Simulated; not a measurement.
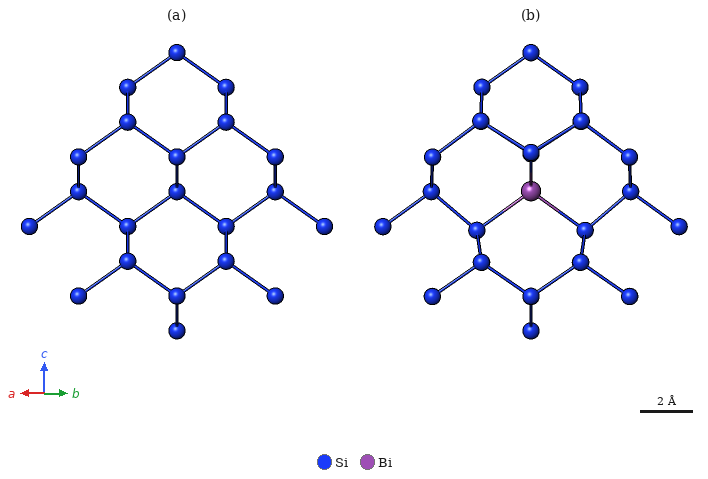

Left: perfect Si. Right: the same region with one point defect, after relaxing the atoms in a supercell of 64 sites. The picture is a ball-and-stick view of the atoms within 6.0 Å of one point, in a slice 5.0 Å thick across the line of sight, seen along [110].

Computed with an electronic-structure code, DFT, PBEsol, PAW, plane waves. Set-up: plane-wave cutoff 420 eV; k-point mesh 1 × 1 × 1; mesh shifted by (0.25, 0.25, 0.25); no spin polarisation. Fermi-Dirac smearing of 0.01 eV. A uniform background neutralises the charged cell. The axes drawn are those of the host's conventional cell.

Q: What kind of defect was made?

A: A silicon atom is replaced by bismuth.

The charge state of the cell is +1.

Q: How does the lattice respond?

A: In the host the Si atom has 4 Si at 2.35 Å; the Bi atom ends with 4 Si at 2.61 to 2.62 Å. Of the host's atoms, a silicon atom moves furthest from its site, by 0.31 Å.

Limits of the set-up: the cell is charged, on a uniform background, and energies carry no finite-size correction.

Timing: the PBEsol relaxation behind this (64 atoms in its input) took 3.5 s of wall time on one NVIDIA GB200 GPU, with 8 threads of Arm Neoverse V2. The machine was shared with other jobs. The program was a development build.
